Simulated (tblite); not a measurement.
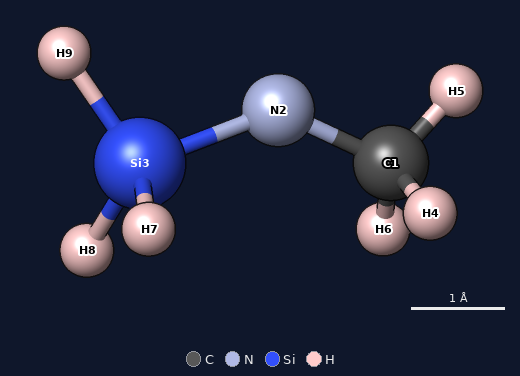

*The input geometry (ball-and-stick view, seen at a tilt; atoms are numbered from 1 in the order of the input).*

**Polarizability calculation of CH6NSi**

The run: polarizability calculation of CH6NSi, multiplicity 2, SMILES C[N][SiH3]. Method and program: GFN1-xTB, U-SCC (tblite 0.8.0).

The geometry comes from this level: GFN2-xTB.

Log
```
E = -10.36083124 Eh
polarizability tensor (bohr^3)
     50.3726     -5.0533      7.8566
     -5.0465     54.6157     -6.3238
      7.8524     -6.3204     39.6414
principal values [34.878 47.567 62.185]  isotropic 48.210
```

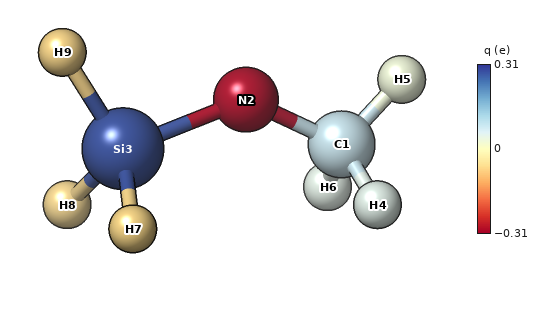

*Mulliken charges, as the colour of each atom (ball-and-stick view, seen at a tilt; atoms are numbered from 1 in the order of the input).*

By element: C +0.09, N −0.29, Si +0.28 and H −0.07 to +0.05 e.

This output came from the following input.

Input (xtb_job.py)
```python
"""GFN1-xTB finite-field polarizability"""
import json
import numpy as np
from tblite.interface import Calculator
from tblite.library import ffi
from tblite.interface import symbols_to_numbers

symbols = list(map(str, np.loadtxt("molecule.xyz", skiprows=2, usecols=0, dtype=str, ndmin=1)))
numbers = np.array(symbols_to_numbers(symbols))
positions = np.loadtxt("molecule.xyz", skiprows=2, usecols=(1, 2, 3), ndmin=2) / 0.529177210903

def dipole(field):
    tb = Calculator("GFN1-xTB", numbers, positions, charge=0, uhf=1)
    tb.set("verbosity", 0)
    tb.set("accuracy", 0.01)
    tb.add("spin-polarization", 1.0)
    tb.add("electric-field", ffi.new("double[3]", list(field)))
    return tb.singlepoint()

F = 0.001  # field step, atomic units
wfn = dipole([0.0, 0.0, 0.0])
alpha = np.array([(dipole(F * v).get('dipole') - dipole(-F * v).get('dipole')) / (2 * F) for v in np.eye(3)])
print(f"E = {wfn.get('energy'):.8f} Eh")
print("polarizability tensor (bohr^3)")
for row in alpha:
    print("".join(f"{v:12.4f}" for v in row))
w = np.linalg.eigvalsh((alpha + alpha.T) / 2)
print("principal values", np.round(w, 3), " isotropic %.3f" % w.mean())
out = {k: np.asarray(wfn.get(k)).tolist() for k in ("energy", "gradient", "charges", "dipole", "orbital-energies", "orbital-occupations")}
out.update(symbols=symbols, positions=(positions * 0.529177210903).tolist(), alpha=alpha.tolist())
json.dump(out, open("results.json", "w"))
```

File molecule.xyz
```
9

C     -0.655370     0.952770    -0.858920
N     -0.398320     0.347450     0.365890
Si     0.598550    -0.902630     0.904020
H      0.249190     1.407380    -1.286950
H     -1.407890     1.738800    -0.729570
H     -1.029350     0.233550    -1.601090
H      2.020870    -0.610310     0.652470
H      0.299090    -2.173490     0.220950
H      0.323240    -0.993530     2.333210
```

Launch command:
```bash
python xtb_job.py
```

Results in brief

```tsv
quantity	value
outcome	converged
total energy	−10.360831 hartree
basis functions	29
largest force	1.434 eV/Å
dipole moment	2.12 D
hardware	1 thread of Intel Xeon @ 2.70GHz, 189 GiB of memory available, shared host
peak memory	0.067 GiB
```

Timing: the tblite run behind this (9 atoms in its input) needed 0.29 s of wall time on one thread of Intel Xeon at 2.7 GHz. The machine was shared with other jobs.
